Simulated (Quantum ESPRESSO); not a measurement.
# 1T-BiTeI, 1 layer: a series in the field along the normal, part 3 of 4

Wanted: a table for 1T-BiTeI, 1 layer against the field along the normal, and what can be fitted to it.

Quantum ESPRESSO 7.5; plane-wave DFT, PBE, GBRV ultrasoft pseudopotentials.

So far. Step 2 (Relaxing cell and ions of the reference):  The last row is no step: it is a fresh SCF in the final cell with a new plane-wave basis, +0 meV from the row before.

### Step 5. Bands along a path, 0 V/Å

Bands along a path place the edges.

Contents of m0.bands.in:

```
&control
  prefix = 'm0.bands'
  outdir = './out'
  pseudo_dir = './pseudo'
  calculation = 'bands'
  tefield = .true.
  dipfield = .true.
/
&system
  ibrav = 0
  nat = 3
  ntyp = 3
  ecutwfc = 40
  ecutrho = 200
  occupations = 'smearing'
  smearing = 'fd'
  degauss = 0.002
  edir = 3
  emaxpos = 0.97
  eopreg = 0.04
  eamp = 0.0
  nbnd = 20
/
&electrons
  conv_thr = 1e-07
  mixing_beta = 0.4
  electron_maxstep = 120
  mixing_mode = 'local-TF'
/
ATOMIC_SPECIES
  I   126.9045  i_pbe_v1.uspp.F.UPF
  Bi  208.9804  bi_pbe_v1.uspp.F.UPF
  Te  127.6000  te_pbe_v1.uspp.F.UPF
CELL_PARAMETERS angstrom
  4.34045472100000 0.00000000000000 0.00000000000000
  -2.17022736100000 3.75894405200000 0.00000000000000
  0.00000000000000 0.00000000000000 20.22564813900000
ATOMIC_POSITIONS crystal
  I   0.666666666700 0.333333333300 0.403895661200
  Bi  0.000000000000 0.000000000000 0.507030508300
  Te  0.333333333300 0.666666666700 0.592645459100
K_POINTS crystal_b
4
  0.0000000000 0.0000000000 0.0000000000 10
  0.5000000000 0.0000000000 0.0000000000 10
  0.3333333333 0.3333333333 0.0000000000 10
  0.0000000000 0.0000000000 0.0000000000 1
```

Started as:

```console
$ cp -r out/m0.scf.save out/m0.bands.save
$ cp out/m0.scf.xml out/m0.bands.xml
$ OMP_NUM_THREADS=1 mpirun -n 4 pw.x -nk 4 -in m0.bands.in > m0.bands.out
```

What it wrote:

```text
[banner, memory and clock lines left out]
Program PWSCF v.7.5 starts

          URL

     Presently no symmetry can be used with electric field

     Atomic positions and unit cell read from directory:
     ./out/m0.bands.save/

     G-vector sticks info

     bravais-lattice index     =            0
     lattice parameter (alat)  =       8.2023  a.u.
     unit-cell volume          =    2226.8971 (a.u.)^3
     number of atoms/cell      =            3
     number of atomic types    =            3
     number of electrons       =        28.00
     number of Kohn-Sham states=           20
     kinetic-energy cutoff     =      40.0000  Ry
     charge density cutoff     =     200.0000  Ry
     Exchange-correlation= SLA  PW   PBE  PBE
                           (   1   4   3   4   0   0   0)

     celldm(1)=   8.202271  celldm(2)=   0.000000  celldm(3)=   0.000000
     celldm(4)=   0.000000  celldm(5)=   0.000000  celldm(6)=   0.000000

     crystal axes: (cart. coord. in units of alat)
               a(1) = (   1.000000   0.000000   0.000000 )
               a(2) = (  -0.500000   0.866025   0.000000 )
               a(3) = (   0.000000   0.000000   4.659799 )

     reciprocal axes: (cart. coord. in units 2 pi/alat)
               b(1) = (  1.000000  0.577350 -0.000000 )
               b(2) = (  0.000000  1.154701  0.000000 )
               b(3) = (  0.000000 -0.000000  0.214602 )

     PseudoPot. # 1 for I  read from file:
     ./pseudo/i_pbe_v1.uspp.F.UPF
     Pseudo is Ultrasoft + core correction, Zval =  7.0
     Generated by new atomic code, or converted to UPF format
     Using radial grid of  893 points,  6 beta functions with:
                l(1) =   0
                l(2) =   0
                l(3) =   1
                l(4) =   1
                l(5) =   2
                l(6) =   2
     Q(r) pseudized with  8 coefficients,  rinner =    1.500   1.500   1.500
                                                       1.500   1.500

     PseudoPot. # 2 for Bi read from file:
     ./pseudo/bi_pbe_v1.uspp.F.UPF
     Pseudo is Ultrasoft + core correction, Zval = 15.0
     Generated by new atomic code, or converted to UPF format
     Using radial grid of  899 points,  6 beta functions with:
                l(1) =   0
                l(2) =   0
                l(3) =   1
                l(4) =   1
                l(5) =   2
                l(6) =   2
     Q(r) pseudized with  6 coefficients,  rinner =    1.000   1.000   1.000
                                                       1.000   1.000

     PseudoPot. # 3 for Te read from file:
     ./pseudo/te_pbe_v1.uspp.F.UPF
     Pseudo is Ultrasoft + core correction, Zval =  6.0
     Generated by new atomic code, or converted to UPF format
     Using radial grid of  891 points,  5 beta functions with:
                l(1) =   0
                l(2) =   0
                l(3) =   1
                l(4) =   1
                l(5) =   2
     Q(r) pseudized with  6 coefficients,  rinner =    1.800   1.800   1.800
                                                       1.800   1.800

     atomic species   valence    mass     pseudopotential
     I                 7.00   126.90450     I ( 1.00)
     Bi               15.00   208.98040     Bi( 1.00)
     Te                6.00   127.60000     Te( 1.00)

     No symmetry found

   Cartesian axes

     site n.     atom                  positions (alat units)
         1        I      tau(   1) = (   0.5000000   0.2886751   1.8820727  )
         2        Bi     tau(   2) = (   0.0000000   0.0000000   2.3626604  )
         3        Te     tau(   3) = (  -0.0000000   0.5773503   2.7616089  )

     number of k points=    31  Fermi-Dirac smearing, width (Ry)=  0.0020
                       cart. coord. in units 2pi/alat
        k(    1) = (   0.0000000   0.0000000   0.0000000), wk =   0.0645161
        k(    2) = (   0.0500000   0.0288675   0.0000000), wk =   0.0645161
        k(    3) = (   0.1000000   0.0577350   0.0000000), wk =   0.0645161
        k(    4) = (   0.1500000   0.0866025   0.0000000), wk =   0.0645161
        k(    5) = (   0.2000000   0.1154701   0.0000000), wk =   0.0645161
        k(    6) = (   0.2500000   0.1443376   0.0000000), wk =   0.0645161
        k(    7) = (   0.3000000   0.1732051   0.0000000), wk =   0.0645161
        k(    8) = (   0.3500000   0.2020726   0.0000000), wk =   0.0645161
        k(    9) = (   0.4000000   0.2309401   0.0000000), wk =   0.0645161
        k(   10) = (   0.4500000   0.2598076   0.0000000), wk =   0.0645161
        k(   11) = (   0.5000000   0.2886751   0.0000000), wk =   0.0645161
        k(   12) = (   0.4833333   0.3175426   0.0000000), wk =   0.0645161
        k(   13) = (   0.4666667   0.3464102   0.0000000), wk =   0.0645161
        k(   14) = (   0.4500000   0.3752777   0.0000000), wk =   0.0645161
        k(   15) = (   0.4333333   0.4041452   0.0000000), wk =   0.0645161
        k(   16) = (   0.4166667   0.4330127   0.0000000), wk =   0.0645161
        k(   17) = (   0.4000000   0.4618802   0.0000000), wk =   0.0645161
        k(   18) = (   0.3833333   0.4907477   0.0000000), wk =   0.0645161
        k(   19) = (   0.3666667   0.5196152   0.0000000), wk =   0.0645161
        k(   20) = (   0.3500000   0.5484828   0.0000000), wk =   0.0645161
        k(   21) = (   0.3333333   0.5773503   0.0000000), wk =   0.0645161
        k(   22) = (   0.3000000   0.5196152   0.0000000), wk =   0.0645161
        k(   23) = (   0.2666667   0.4618802   0.0000000), wk =   0.0645161
        k(   24) = (   0.2333333   0.4041452   0.0000000), wk =   0.0645161
        k(   25) = (   0.2000000   0.3464102   0.0000000), wk =   0.0645161
        k(   26) = (   0.1666667   0.2886751   0.0000000), wk =   0.0645161
        k(   27) = (   0.1333333   0.2309401   0.0000000), wk =   0.0645161
        k(   28) = (   0.1000000   0.1732051   0.0000000), wk =   0.0645161
        k(   29) = (   0.0666667   0.1154701   0.0000000), wk =   0.0645161
        k(   30) = (   0.0333333   0.0577350   0.0000000), wk =   0.0645161
        k(   31) = (   0.0000000   0.0000000   0.0000000), wk =   0.0645161

     Dense  grid:   106433 G-vectors     FFT dimensions: (  40,  40, 180)

     Smooth grid:    76353 G-vectors     FFT dimensions: (  36,  36, 160)

     Check: negative core charge=   -0.000003

     The potential is recalculated from file :
     ./out/m0.bands.save/charge-density

     negative rho (up, down):  4.505E-02 0.000E+00

     Adding external electric field

     Computed dipole along edir(3) :
        Dipole                0.0651 Ry au,          0.1654 Debye
        Dipole field          0.0004 Ry au,

        Potential amp.       -0.0269 Ry
        Total length         36.6921 bohr

     Starting wfcs are   17 randomized atomic wfcs +    3 random wfcs

     Band Structure Calculation
     Davidson diagonalization with overlap

     ethr =  3.57E-10,  avg # of iterations = 62.9

     End of band structure calculation

          k = 0.0000 0.0000 0.0000 (  9503 PWs)   bands (ev):

   -24.4731 -24.4731 -24.4666 -24.4611 -24.4611 -14.5950 -13.2133 -10.0238
    -3.7330  -2.9455  -2.9455  -2.4054  -2.3088  -2.3088  -0.3106   0.3530
     0.3530   2.9545   3.3761   3.7924

          k = 0.0500 0.0289 0.0000 (  9517 PWs)   bands (ev):

   -24.4733 -24.4727 -24.4664 -24.4613 -24.4611 -14.5767 -13.2025 -10.0403
    -3.7607  -3.1266  -2.9957  -2.5090  -2.3098  -2.1868  -0.1827   0.3446
     0.3950   2.9931   3.3966   3.8379

          k = 0.1000 0.0577 0.0000 (  9531 PWs)   bands (ev):

   -24.4737 -24.4717 -24.4659 -24.4619 -24.4612 -14.5225 -13.1706 -10.0908
    -3.8916  -3.3999  -3.1272  -2.7749  -2.3209  -2.0057  -0.0018   0.4600
     0.5089   3.0945   3.4526   3.9621

          k = 0.1500 0.0866 0.0000 (  9551 PWs)   bands (ev):

   -24.4745 -24.4702 -24.4650 -24.4628 -24.4614 -14.4341 -13.1194 -10.1780
    -4.1832  -3.6013  -3.3039  -3.0113  -2.3521  -1.9579   0.0561   0.6654
     0.7962   3.2301   3.5362   4.1204

          k = 0.2000 0.1155 0.0000 (  9522 PWs)   bands (ev):

   -24.4755 -24.4682 -24.4646 -24.4629 -24.4614 -14.3151 -13.0515 -10.3043
    -4.5403  -3.8187  -3.4956  -3.1141  -2.4021  -2.0684   0.1368   0.8301
     1.1183   3.3528   3.6490   3.9946

          k = 0.2500 0.1443 0.0000 (  9518 PWs)   bands (ev):

   -24.4769 -24.4664 -24.4656 -24.4615 -24.4611 -14.1713 -12.9705 -10.4693
    -4.8833  -4.0497  -3.6814  -3.1197  -2.4632  -2.2780   0.2439   0.9750
     1.3055   3.3720   3.7838   4.0301

          k = 0.3000 0.1732 0.0000 (  9500 PWs)   bands (ev):

   -24.4783 -24.4667 -24.4651 -24.4602 -24.4599 -14.0119 -12.8806 -10.6665
    -5.1834  -4.2416  -3.8473  -3.0990  -2.5264  -2.5096   0.3328   1.0852
     1.3533   3.2727   3.9706   4.2707

          k = 0.3500 0.2021 0.0000 (  9514 PWs)   bands (ev):

   -24.4797 -24.4676 -24.4647 -24.4589 -24.4584 -13.8509 -12.7866 -10.8806
    -5.4285  -4.3729  -3.9840  -3.1130  -2.6867  -2.5837   0.3798   1.1588
     1.3262   3.1386   4.2302   4.5845

          k = 0.4000 0.2309 0.0000 (  9514 PWs)   bands (ev):

   -24.4809 -24.4683 -24.4646 -24.4575 -24.4572 -13.7083 -12.6955 -11.0858
    -5.6106  -4.4452  -4.0854  -3.2025  -2.7533  -2.6289   0.3880   1.2020
     1.2864   3.0151   4.5474   4.9161

          k = 0.4500 0.2598 0.0000 (  9540 PWs)   bands (ev):

   -24.4817 -24.4687 -24.4646 -24.4566 -24.4565 -13.6083 -12.6223 -11.2424
    -5.7232  -4.4743  -4.1477  -3.3047  -2.7560  -2.6577   0.3777   1.2235
     1.2611   2.9287   4.9058   5.2113

          k = 0.5000 0.2887 0.0000 (  9554 PWs)   bands (ev):

   -24.4820 -24.4689 -24.4646 -24.4563 -24.4562 -13.5721 -12.5924 -11.3029
    -5.7613  -4.4807  -4.1687  -3.3463  -2.7519  -2.6675   0.3712   1.2299
     1.2533   2.8975   5.1915   5.3597

          k = 0.4833 0.3175 0.0000 (  9526 PWs)   bands (ev):

   -24.4818 -24.4688 -24.4647 -24.4563 -24.4563 -13.5696 -12.5869 -11.3093
    -5.7549  -4.4933  -4.2012  -3.3308  -2.7296  -2.6947   0.4113   1.1949
     1.2761   2.9219   5.1996   5.3779

          k = 0.4667 0.3464 0.0000 (  9532 PWs)   bands (ev):

   -24.4813 -24.4685 -24.4650 -24.4565 -24.4563 -13.5621 -12.5703 -11.3284
    -5.7359  -4.5378  -4.2762  -3.2949  -2.7694  -2.6692   0.5231   1.1374
     1.3020   2.9947   5.2217   5.4182

          k = 0.4500 0.3753 0.0000 (  9514 PWs)   bands (ev):

   -24.4806 -24.4681 -24.4654 -24.4569 -24.4564 -13.5503 -12.5428 -11.3602
    -5.7046  -4.6251  -4.3536  -3.2542  -2.8717  -2.5915   0.6830   1.0752
     1.3286   3.1146   5.2534   5.4572

          k = 0.4333 0.4041 0.0000 (  9520 PWs)   bands (ev):

   -24.4797 -24.4677 -24.4660 -24.4575 -24.4566 -13.5347 -12.5047 -11.4043
    -5.6620  -4.7457  -4.4219  -3.2157  -2.9787  -2.5186   0.8419   1.0419
     1.3602   3.2801   5.2890   5.4969

          k = 0.4167 0.4330 0.0000 (  9534 PWs)   bands (ev):

   -24.4787 -24.4672 -24.4666 -24.4581 -24.4568 -13.5166 -12.4567 -11.4600
    -5.6097  -4.8733  -4.4944  -3.1845  -3.0664  -2.4683   0.8851   1.1299
     1.4048   3.4898   5.3198   5.5275

          k = 0.4000 0.4619 0.0000 (  9538 PWs)   bands (ev):

   -24.4776 -24.4678 -24.4661 -24.4589 -24.4569 -13.4974 -12.3999 -11.5259
    -5.5510  -4.9872  -4.5808  -3.1826  -3.1004  -2.4489   0.8651   1.2509
     1.4797   3.7427   5.3368   5.4886

          k = 0.3833 0.4907 0.0000 (  9524 PWs)   bands (ev):

   -24.4765 -24.4686 -24.4651 -24.4597 -24.4571 -13.4786 -12.3364 -11.5990
    -5.4929  -5.0712  -4.6816  -3.2051  -3.0833  -2.4585   0.8522   1.3163
     1.5823   4.0374   5.3421   5.4389

          k = 0.3667 0.5196 0.0000 (  9520 PWs)   bands (ev):

   -24.4755 -24.4695 -24.4641 -24.4606 -24.4573 -13.4624 -12.2711 -11.6734
    -5.4491  -5.1078  -4.7905  -3.2118  -3.0630  -2.4864   0.8522   1.3449
     1.6701   4.3668   5.3101   5.4128

          k = 0.3500 0.5485 0.0000 (  9504 PWs)   bands (ev):

   -24.4748 -24.4700 -24.4631 -24.4614 -24.4575 -13.4509 -12.2148 -11.7366
    -5.4316  -5.0851  -4.8973  -3.2021  -3.0547  -2.5150   0.8591   1.3560
     1.7208   4.6955   5.2322   5.4152

          k = 0.3333 0.5774 0.0000 (  9504 PWs)   bands (ev):

   -24.4745 -24.4703 -24.4622 -24.4622 -24.4576 -13.4466 -12.1900 -11.7642
    -5.4303  -5.0373  -4.9699  -3.1922  -3.0567  -2.5271   0.8635   1.3581
     1.7357   4.8548   5.2464   5.3585

          k = 0.3000 0.5196 0.0000 (  9510 PWs)   bands (ev):

   -24.4752 -24.4696 -24.4637 -24.4613 -24.4571 -13.4688 -12.2855 -11.6530
    -5.4148  -5.1472  -4.7758  -3.2645  -3.0084  -2.4814   0.8334   1.3602
     1.6933   4.6446   4.8647   5.3840

          k = 0.2667 0.4619 0.0000 (  9496 PWs)   bands (ev):

   -24.4762 -24.4684 -24.4648 -24.4615 -24.4564 -13.5455 -12.4611 -11.4204
    -5.3633  -5.1670  -4.5106  -3.3786  -2.9185  -2.3809   0.7526   1.3652
     1.5951   4.3271   4.5415   5.0524

          k = 0.2333 0.4041 0.0000 (  9502 PWs)   bands (ev):

   -24.4767 -24.4675 -24.4655 -24.4621 -24.4562 -13.6799 -12.6289 -11.1507
    -5.2661  -5.0722  -4.2341  -3.4121  -2.8522  -2.2682   0.6705   1.3296
     1.4756   3.9920   4.4162   4.6978

          k = 0.2000 0.3464 0.0000 (  9506 PWs)   bands (ev):

   -24.4766 -24.4671 -24.4657 -24.4626 -24.4571 -13.8561 -12.7724 -10.8764
    -5.0922  -4.9052  -3.9715  -3.3173  -2.8272  -2.1630   0.6041   1.2077
     1.3806   3.7428   4.3072   4.4542

          k = 0.1667 0.2887 0.0000 (  9506 PWs)   bands (ev):

   -24.4761 -24.4674 -24.4654 -24.4627 -24.4588 -14.0470 -12.8952 -10.6206
    -4.8573  -4.6525  -3.7453  -3.1054  -2.8309  -2.0713   0.5219   1.0134
     1.3137   3.5865   4.0173   4.3131

          k = 0.1333 0.2309 0.0000 (  9514 PWs)   bands (ev):

   -24.4753 -24.4684 -24.4646 -24.4628 -24.4607 -14.2282 -13.0011 -10.4017
    -4.5875  -4.2839  -3.5777  -2.8401  -2.8244  -1.9922   0.4014   0.7777
     1.2157   3.4659   3.7727   4.1340

          k = 0.1000 0.1732 0.0000 (  9525 PWs)   bands (ev):

   -24.4745 -24.4698 -24.4642 -24.4632 -24.4614 -14.3823 -13.0895 -10.2315
    -4.2727  -3.8381  -3.4682  -2.7931  -2.5834  -1.9366   0.2562   0.5463
     0.9898   3.3053   3.5963   4.1736

          k = 0.0667 0.1155 0.0000 (  9537 PWs)   bands (ev):

   -24.4738 -24.4714 -24.4656 -24.4622 -24.4613 -14.4986 -13.1567 -10.1137
    -3.9534  -3.4465  -3.2957  -2.7041  -2.4134  -1.9664   0.0973   0.3810
     0.6531   3.1353   3.4773   4.0132

          k = 0.0333 0.0577 0.0000 (  9523 PWs)   bands (ev):

   -24.4733 -24.4727 -24.4664 -24.4614 -24.4611 -14.5707 -13.1989 -10.0458
    -3.7715  -3.1646  -3.0244  -2.5254  -2.3285  -2.1505  -0.1462   0.3377
     0.4158   3.0054   3.4032   3.8526

          k = 0.0000 0.0000 0.0000 (  9503 PWs)   bands (ev):

   -24.4731 -24.4731 -24.4666 -24.4611 -24.4611 -14.5950 -13.2133 -10.0238
    -3.7330  -2.9455  -2.9455  -2.4054  -2.3088  -2.3088  -0.3106   0.3530
     0.3530   2.9545   3.3761   3.7924

     XML data file, pseudopotentials, collected wavefunctions

                                        0.00s GPU  (     461 calls)
```

Wall time 20 s (4 MPI ranks of AMD EPYC 7B13 (Zen 3), shared host); peak memory 0.44 GiB; 78 s of CPU time.

Read from the output:

```
valence top, on the run's zero       : -1.937 eV
conduction bottom, on the run's zero : -0.3106 eV
gap by band count                    : 1.626 eV
```

Band numbers count within the set of bands kept for display. Electronic bands along the path, in eV, zero at the highest filled level of the SCF mesh; v1 is the highest filled band, c1 the lowest empty one:

```csv
point,v4,v3,v2,v1,c1,c2,c3,c4
Γ,-0.97,-0.43,-0.33,-0.33,1.67,2.33,2.33,4.93
M,-2.19,-1.37,-0.77,-0.69,2.35,3.21,3.23,4.88
K,-2.99,-1.21,-1.08,-0.55,2.84,3.34,3.71,6.83
Γ,-0.97,-0.43,-0.33,-0.33,1.67,2.33,2.33,4.93
```

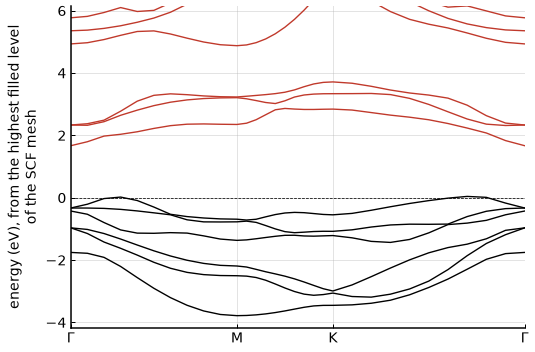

Electronic bands along the path; lines of filled and empty bands in two colours.

Along this path the valence top lies between K and Γ and the conduction bottom at Γ.

### Step 6. Ground state, 0.05 V/Å

Contents of m1.scf.in:

```
&control
  prefix = 'm1.scf'
  outdir = './out'
  pseudo_dir = './pseudo'
  calculation = 'scf'
  tprnfor = .true.
  tefield = .true.
  dipfield = .true.
/
&system
  ibrav = 0
  nat = 3
  ntyp = 3
  ecutwfc = 40
  ecutrho = 200
  occupations = 'smearing'
  smearing = 'fd'
  degauss = 0.002
  edir = 3
  emaxpos = 0.97
  eopreg = 0.04
  eamp = 0.00097235
  nbnd = 20
/
&electrons
  conv_thr = 1e-09
  mixing_beta = 0.4
  electron_maxstep = 120
  mixing_mode = 'plain'
  startingpot = 'file'
/
ATOMIC_SPECIES
  I   126.9045  i_pbe_v1.uspp.F.UPF
  Bi  208.9804  bi_pbe_v1.uspp.F.UPF
  Te  127.6000  te_pbe_v1.uspp.F.UPF
CELL_PARAMETERS angstrom
  4.34045472100000 0.00000000000000 0.00000000000000
  -2.17022736100000 3.75894405200000 0.00000000000000
  0.00000000000000 0.00000000000000 20.22564813900000
ATOMIC_POSITIONS crystal
  I   0.666666666700 0.333333333300 0.403895661200
  Bi  0.000000000000 0.000000000000 0.507030508300
  Te  0.333333333300 0.666666666700 0.592645459100
K_POINTS automatic
  6 6 1 0 0 0
```

Started as:

```console
$ cp -r out/m0.scf.save out/m1.scf.save
$ OMP_NUM_THREADS=1 mpirun -n 4 pw.x -nk 2 -in m1.scf.in > m1.scf.out
```

What it wrote:

```text
[banner, memory and clock lines left out]
Program PWSCF v.7.5 starts
[...]
number of electrons       =        28.00
     number of Kohn-Sham states=           20
     kinetic-energy cutoff     =      40.0000  Ry
     charge density cutoff     =     200.0000  Ry
[...]
number of k points=    20  Fermi-Dirac smearing, width (Ry)=  0.0020
[...]
Dense  grid:   106433 G-vectors     FFT dimensions: (  40,  40, 180)
[...]
The initial density is read from file :
[...]
negative rho (up, down):  4.505E-02 0.000E+00
[...]
Starting wfcs are   17 randomized atomic wfcs +    3 random wfcs
[...]
negative rho (up, down):  4.508E-02 0.000E+00
[...]
estimated scf accuracy    <       0.00548494 Ry
[...]
negative rho (up, down):  4.505E-02 0.000E+00
[...]
estimated scf accuracy    <       0.07905536 Ry
[...]
negative rho (up, down):  4.505E-02 0.000E+00
[...]
estimated scf accuracy    <       0.00000448 Ry
[...]
negative rho (up, down):  4.505E-02 0.000E+00
[...]
estimated scf accuracy    <       0.00000252 Ry
[...]
negative rho (up, down):  4.505E-02 0.000E+00
[...]
estimated scf accuracy    <       0.00000017 Ry
[...]
negative rho (up, down):  4.505E-02 0.000E+00
[...]
estimated scf accuracy    <       0.00000002 Ry
[...]
negative rho (up, down):  4.506E-02 0.000E+00
[...]
estimated scf accuracy    <          2.1E-09 Ry
[...]
negative rho (up, down):  4.506E-02 0.000E+00
[...]
Computed dipole along edir(3) :
        Dipole                0.1171 Ry au,          0.2977 Debye
        Dipole field          0.0007 Ry au,
        E field amplitude [Ha a.u.]:  9.7235E-04
        Potential amp.        0.0229 Ry
        Total length         36.6921 bohr
[...]
the Fermi energy is    -1.0036 ev
!    total energy              =    -277.50316895 Ry
     estimated scf accuracy    <          5.1E-10 Ry
     smearing contrib. (-TS)   =      -0.00000000 Ry
     internal energy E=F+TS    =    -277.50316895 Ry
[...]
one-electron contribution =    -677.38263382 Ry
     hartree contribution      =     344.60543961 Ry
     xc contribution           =    -127.41416412 Ry
     ewald contribution        =     182.68833972 Ry
     electric field correction =      -0.00015035 Ry
     convergence has been achieved in   8 iterations
     negative rho (up, down):  4.506E-02 0.000E+00
[...]
Total force =     0.005318     Total SCF correction =     0.000106
[...]
```

The job ended after 21 s (4 MPI ranks; peak memory 0.68 GiB).

Read from the output:

| Quantity | Value |
| --- | --- |
| free energy | -3775.6230 eV |
| Fermi energy | -1.004 eV |
| dipole along the normal | 0.06198 e·Å |
| valence top, on the run's zero | -1.969 eV |
| conduction bottom, on the run's zero | -0.3031 eV |
| gap by band count | 1.666 eV |

[end of part 3 of 4]

[Logs are printed without paths, hosts, clocks, repeated set-up lines and the standing remarks that a program may print on its own settings, such as how far it seeks lower states.]

[Hosts, paths, dates, database ids (printed as entryN), source tags and the programs' standing remarks are cut or masked in the printed files.]

[Maps of the electrostatic potential energy from the unnamed code leave out the sawtooth potential of an applied field or a dipole correction, so their vacuum need not be flat; planar profiles and work functions include it.]
